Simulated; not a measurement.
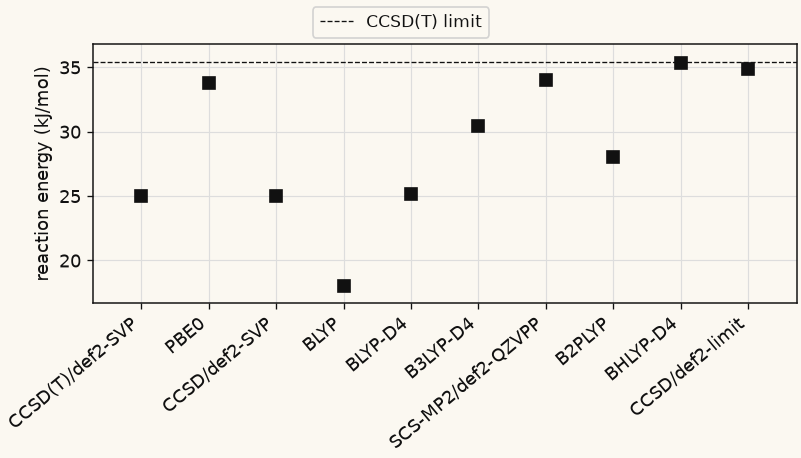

Electronic reaction energy of CH₄Cl₂OSn ([CH3][Sn]([OH])([Cl])[Cl]) + HF (F) → CH₄ClFOSn ([CH3][Sn]([OH])([F])[Cl]) + HCl (Cl) (SMILES in brackets) at several levels (functionals in def2-TZVPP unless a basis is named), isolated molecules at PBE0-D4 triple-zeta geometries, minima by their frequencies, no zero-point or thermal terms. The line is frozen-core CCSD(T) at the basis limit (MP2 extrapolated from triple and quadruple zeta, plus CCSD(T) less MP2 in a smaller set). B2PLYP holds a correlation term that converges slowly with the basis, so part of the distance to the limit is basis error. No dispersion term is added to PBE0, BLYP and B2PLYP. The distance of CCSD(T)/def2-SVP, CCSD/def2-SVP and SCS-MP2/def2-QZVPP to the limit includes basis error. Core potentials past Kr.

> What do zero-point energy and temperature add?

Zero-point change −4.8 kJ/mol; at 298.15 K and 1 bar the CCSD(T) limit plus thermal terms gives an enthalpy of reaction of 29.7 and a free energy of 28.7 kJ/mol (harmonic PBE0-D4 modes, ideal gas).

> What range do the values span, the line included?

From 18.1 kJ/mol (BLYP) to 35.4 kJ/mol (CCSD(T) limit).

Caveats: outer-core shells are correlated without core-valence functions, which makes the correlated values less sure; spin-orbit coupling is left out, and with Sn it can shift these values.
